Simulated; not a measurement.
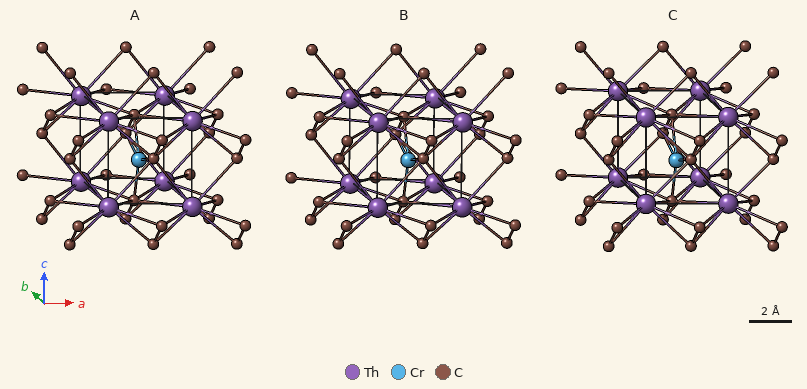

3 geometries from one relaxation of crystalline ThCrC2 (built on the CeNiC2 type) (coarse preliminary run), in shuffled order. Style: ball-and-stick. Shown: the cell of the calculation, from a free direction.

Level of theory: DFT PBEsol, scalar-relativistic, plane waves, PAW. Set-up: plane-wave cutoff 420 eV; k-point mesh 4 × 6 × 6; occupations gaussian; smearing width 0.05 eV; collinear spin; cell relaxed at fixed volume; force threshold 0.04 eV/Å; at most 40 steps.

Order the frames from highest to lowest energy.

C, A, B. They are steps 0, 1, 6, at +41.6 meV per atom, +10.8 meV per atom relative to the last. The energy falls by 41.6 meV per atom in 5 accepted moves (6 points after the start). Largest force component: 1.6 eV/Å at the start, 0.0058 eV/Å at the end. The pressure goes from −26.74 to −23.77 GPa. The SCF was repeated once at an unchanged geometry on a basis and grid sized afresh for the cell, which shifted the energy by 0.2 meV per atom at most. The Th atom moves most relative to the cell: 0.22 Å along [0 −1 −1]. Largest moves by element: Th 0.22 Å, Cr 0.09 Å, C 0.08 Å. The drawn cell changes at constant volume: a 4.196 → 4.293 Å (+2.3 %), b = c 4.148 → 4.074 Å (−1.8 %), α 72.9° → 75.5°. Some distances before and after: Cr–Th 3.320 → 3.525 Å, C–Th 2.961 → 2.771 Å, C–Th 3.038 → 3.221 Å, C–Cr 2.287 → 2.175 Å. Among the angles between lasting bonds that change: C–Cr–C 110.4° → 113.0°. The space group stays Amm2 (No. 38). The run took 33 s on 4 threads of Arm Neoverse V1, with other jobs on the host, peak memory 0.52 GiB.

Limits of the set-up: the k-point mesh is coarse for a cell with partly filled bands.
